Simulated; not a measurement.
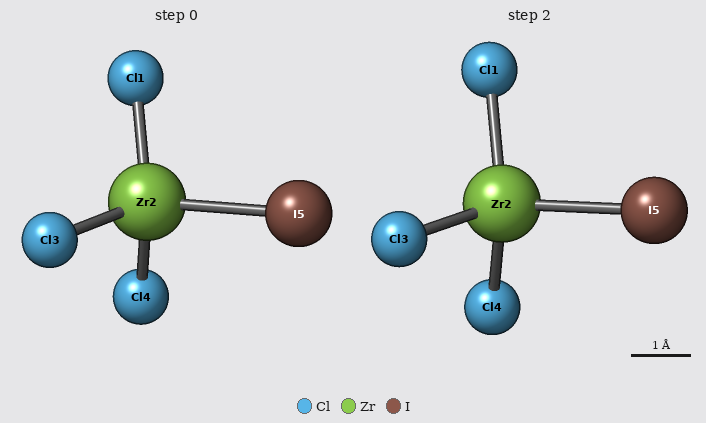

The structure of ZrICl3 (charge −1, multiplicity 2) before (left) and after (right) a relaxation, at one scale.

Style: ball-and-stick. Shown at a tilt.

These are results of UKS BLYP/def2-SVPD, not measurements.

The input:
```yaml
crystal:
  periodic: [false, false, false]
  atoms:
    - {symbol: Cl, position_ang: [-0.850378, -0.297218, 2.180638]}
    - {symbol: Zr, position_ang: [0.022158, -0.166451, 0.056028]}
    - {symbol: Cl, position_ang: [2.181438, -1.205876, -0.265404]}
    - {symbol: Cl, position_ang: [-1.262803, -1.128012, -1.539006]}
    - {symbol: I, position_ang: [0.162534, 2.617746, -0.625720]}
basis:
  gaussian: {orbitals: def2-SVPD}
total_charge: -1
magnetization: {spin_polarized: true, initial_magnetization: 1}
hamiltonian: {xc: {name: BLYP}}
relax: {f_tol: 0.001, max_steps: 3}
```

Run as
```bash
dft run in.yaml --threads 4 --pin off --events-out ev --progress --plain --max-ram 10444MiB
```

Question: What changed between the two?

Answer: The relaxation stopped without meeting its thresholds, so the last structure isn't shown to be converged. The input was poor on purpose: steps. Over 2 geometry steps the energy falls by 0.446 eV. The largest force component goes from 2.1 to 0.077 eV/Å. Cl4 moves most after the best rigid fit: 0.21 Å. By element the largest moves are Cl 0.21 Å, I 0.07 Å, Zr 0.05 Å. Near-neighbour distances that change, for instance: Zr2–Cl4 2.263 → 2.463 Å, Cl1–Zr2 2.301 → 2.457 Å, Zr2–Cl3 2.418 → 2.475 Å. Bond angles that change, for instance: Cl1–Zr2–Cl3 115.9° → 112.9°, Cl3–Zr2–I5 110.0° → 112.4°, Cl1–Zr2–I5 107.0° → 104.7°. Cost: 14 s on 4 threads of AMD EPYC 9R45 96-Core, on a shared host.
